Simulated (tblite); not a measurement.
## C7H4FO (charge +1): frequency calculation

C7H4FO, charge +1, SMILES C#Cc1cc(F)cc[o+]1, computed with GFN2-xTB harmonic vibrations, gas phase (tblite 0.8.0).

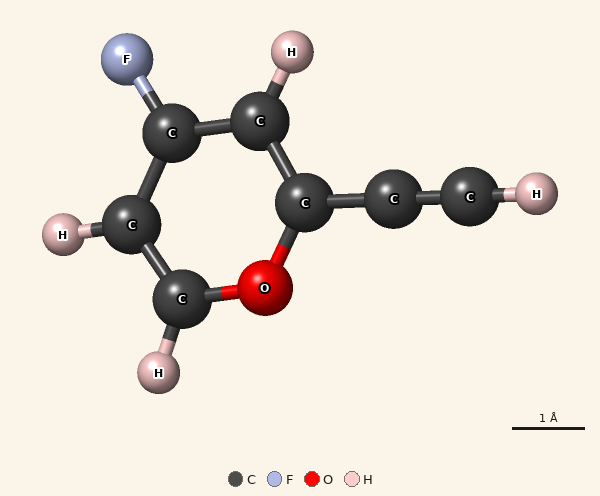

Fig. 1: The input geometry (ball-and-stick view, seen at a tilt).

**The input**
```
{"job": {"kind": "ir", "xc": "GFN2-xTB", "basis": "xTB"}, "charge": 1, "multiplicity": 1}
C      3.221548    -0.922012     0.013651
C      2.057668    -0.612898     0.021018
C      0.695827    -0.262170     0.030712
C      0.236875     0.959455    -0.454788
C     -1.130794     1.202797    -0.396287
F     -1.613307     2.331081    -0.838809
C     -1.999824     0.233391     0.138647
C     -1.435005    -0.931796     0.582426
O     -0.143669    -1.159804     0.527815
H      4.243290    -1.183878     0.002185
H      0.921848     1.688079    -0.862162
H     -3.062633     0.410369     0.191024
H     -2.000600    -1.751642     1.009112
```

The first line tells a small driver script what to run in tblite; the rest is the geometry in Å.

Hardware: 1 CPU thread, shared host.

Command:
```bash
OMP_NUM_THREADS=1 python <driver script> task.json out
```

**What the program printed**
```
mode    cm-1     km/mol
  1     120.4      0.97
  2     129.0      0.94
  3     197.4      7.22
  4     317.8      3.96
  5     367.9     10.32
  6     429.7      2.39
  7     454.7      1.41
  8     487.3      1.84
  9     500.6      3.79
 10     593.5      1.97
 11     673.9      0.74
 12     700.3     24.27
 13     723.2     23.45
 14     738.5     10.20
 15     841.9     84.06
 16     882.4      6.68
 17     908.4      0.01
 18     940.6     55.30
 19     987.0      2.86
 20    1073.9      1.69
 21    1133.7     37.96
 22    1197.6      4.02
 23    1220.1     12.79
 24    1267.9     48.44
 25    1418.1     34.15
 26    1431.8    194.87
 27    1469.7    120.70
 28    1555.8    389.62
 29    2222.2    246.69
 30    3065.3     43.24
 31    3107.5     26.55
 32    3116.4     51.03
 33    3335.7    128.83
ZPE 224.959  H(298)-E 247.116  G(298)-E 140.853 kJ/mol  S 356.41 J/(mol K)
```

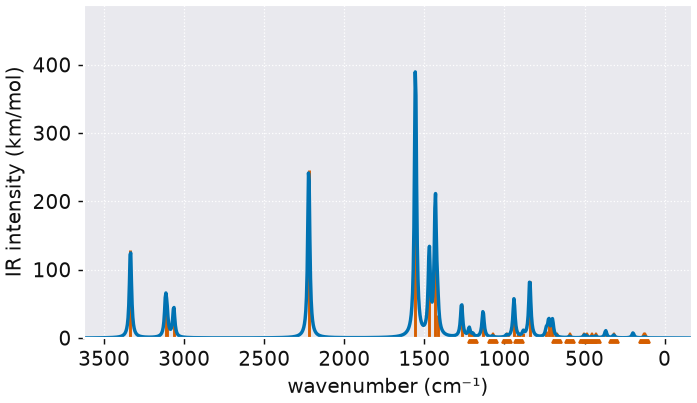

Fig. 2: Harmonic infrared spectrum, unscaled: sticks (degenerate modes added up, dark ones marked on the axis) with a Lorentzian envelope of 16 cm⁻¹ full width, scaled to the tallest stick. 33 modes from 120 to 3336 cm⁻¹, none imaginary. The strongest line is at 1556 cm⁻¹ (390 km/mol).

**Key numbers**

| quantity | value |
| --- | --- |
| outcome | converged |
| total energy | −688.0072 eV |
| zero-point energy | 53.7660 kcal/mol |
| peak memory | 0.19 GiB |

The GFN2-xTB harmonic vibrations run behind this (13 atoms in its input) took 0.32 s of wall time on one thread of Arm Neoverse V2. The machine was shared with other jobs.
